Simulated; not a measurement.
Consider CH4Cl2FIn.

```yaml
atoms:
  - { symbol: In, position_ang: [0.0379, -0.0460, -0.1054] }
  - { symbol: Cl, position_ang: [0.2079, 0.2432, 2.3360] }
  - { symbol: Cl, position_ang: [2.1826, 0.2071, -1.0678] }
  - { symbol: C, position_ang: [-1.9029, -0.0162, -1.0408] }
  - { symbol: H, position_ang: [-2.3650, -1.0093, -0.8889] }
  - { symbol: H, position_ang: [-2.5123, 0.7670, -0.5537] }
  - { symbol: H, position_ang: [-1.7808, 0.1951, -2.1184] }
  - { symbol: F, position_ang: [0.2390, -2.2087, 0.9285] }
  - { symbol: H, position_ang: [0.2950, -1.6628, 1.7433] }
```

Core potentials replace the inner electrons of In.

Computed with an electronic-structure code, RKS PBE/def2-SVP.

Q: What will maps of the electron density and electron localisation function show?

A: In–F (2.41 Å): ρ at the midpoint is about 0.26 e/Å³; the ELF is about 0.10 at the midpoint.
F–H (0.98 Å): ρ is about 4.1 e/Å³ halfway; the ELF climbs to about 0.95 towards the hydrogen, as it does in any bond to H (an ordinary covalent bond to hydrogen).
In–Cl (2.46 Å): ρ is about 0.42 e/Å³ halfway; the ELF peaks at about 0.85 in the valence shell of Cl, 0.9 Å from its nucleus, and drops to about 0.15 between the two atoms.

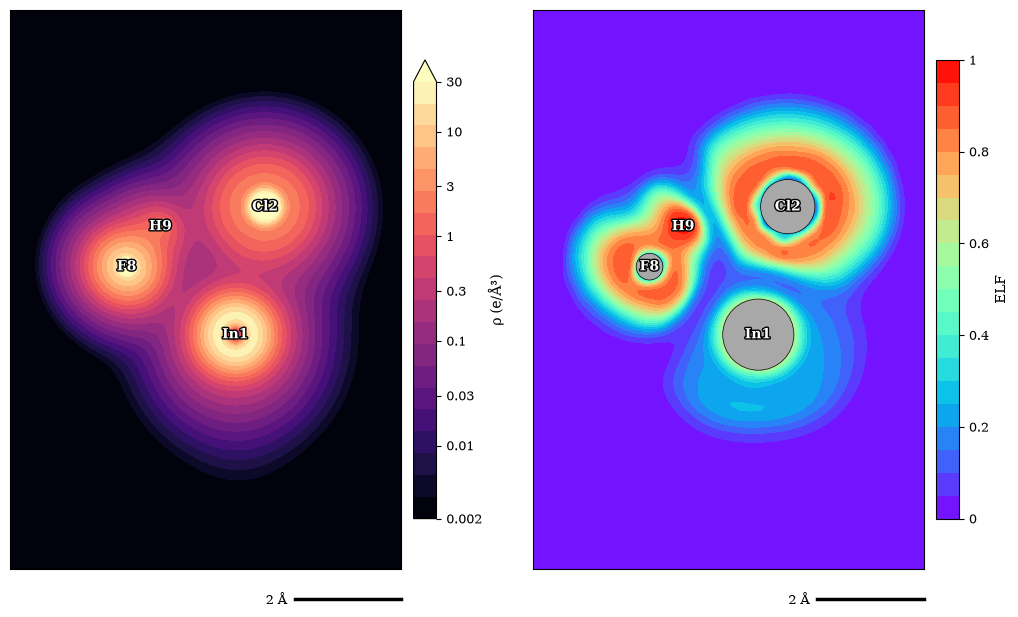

Computed electron density and electron localisation function on the plane of atoms In1, F8 and H9, in this order. Grey discs cover the atomic cores in the ELF map. 

Timing: the PBE/def2-SVP relaxation behind this (9 atoms in its input) took 18 s on 4 threads of Arm Neoverse V1, with a peak memory of 0.17 GiB. The command was `dft run input.yaml --threads 4 --pin off --max-ram 5120MiB --backend cpu --events-out ev --progress --plain --runs-dir out`. The host was shared with other jobs. The program was a development build.
